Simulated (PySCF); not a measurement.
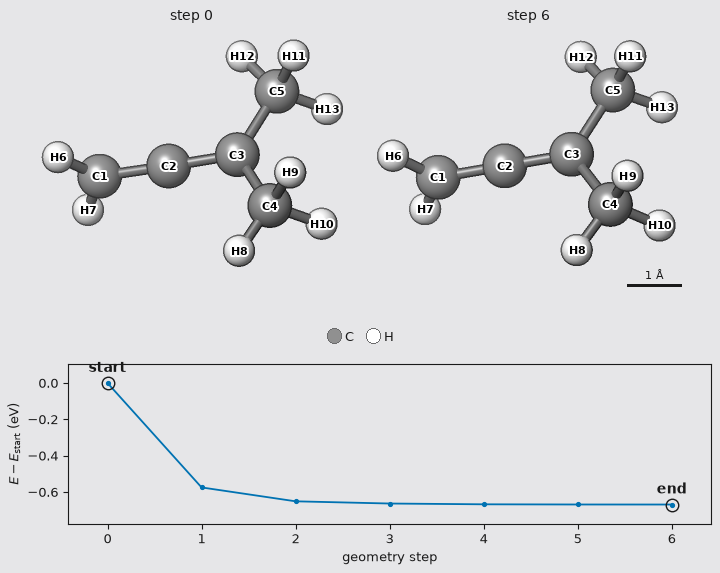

First and last geometry of a relaxation of C$_{5}$H$_{8}$, with the history of the run. Style: ball-and-stick. Shown at a tilt.

The start comes from MMFF94s. Its atoms were then displaced at random by about 0.03 Å.

Level of theory: PBE0-D3(BJ)/def2-SVP geometry optimisation, gas phase (PySCF). 

Question: What do the curves and the structures tell?

Answer: It converged. The atom that moves furthest after the best rigid fit is C4 (0.090 Å). By element the largest moves are C 0.090 Å, H 0.066 Å. Among the contacts that change: C4–H9 1.217 → 1.103 Å, C3–C4 1.416 → 1.505 Å, C1–C2 1.367 → 1.309 Å, C1–H7 1.050 → 1.096 Å. Bond angles that change, for instance: C3–C4–H8 119.7° → 111.9°, H12–C5–H13 114.9° → 108.4°, C2–C1–H6 115.2° → 121.5°. Over 6 geometry steps the energy falls by 0.668 eV.

```
step  E − E(0), eV
   0        0.0000
   1       -0.5743
   2       -0.6507
   3       -0.6629
   4       -0.6672
   5       -0.6682
   6       -0.6684
```

Timing: the PBE0-D3(BJ)/def2-SVP geometry optimisation behind this (13 atoms in its input) took 21 s of wall time on one thread of Arm Neoverse V2, with a peak memory of 0.44 GiB. The host was shared with other jobs.
